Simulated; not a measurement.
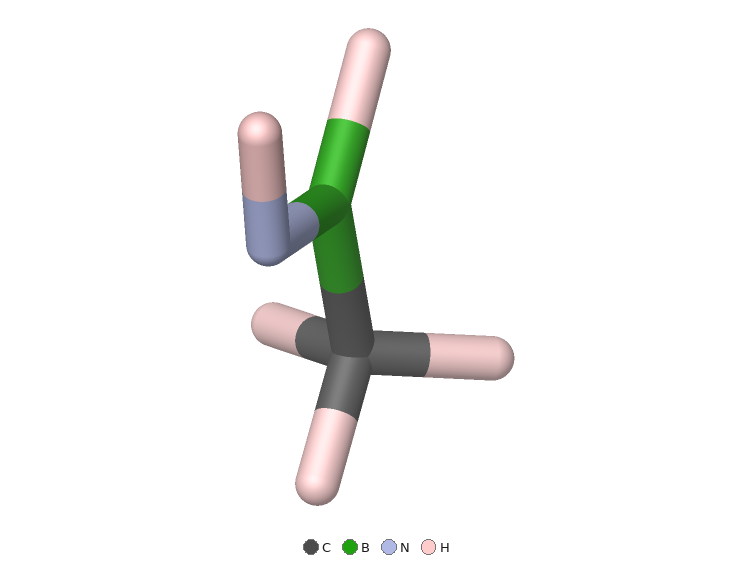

Charge −1, singlet. Computed geometry: PBE-D4/def2-SVPD optimisation. No frequency run is at hand to confirm it as a minimum. Level of theory: RKS PBE-D4/def2-SVPD.

Computed properties:

The species is CH₅BN⁻.
- dispersion correction: −11.6 kJ/mol

The run behind this (8 atoms in its input) took 10 s (wall time) on 2 threads of Arm Neoverse V2. The host was shared, so the time is rough. The program was a development build.
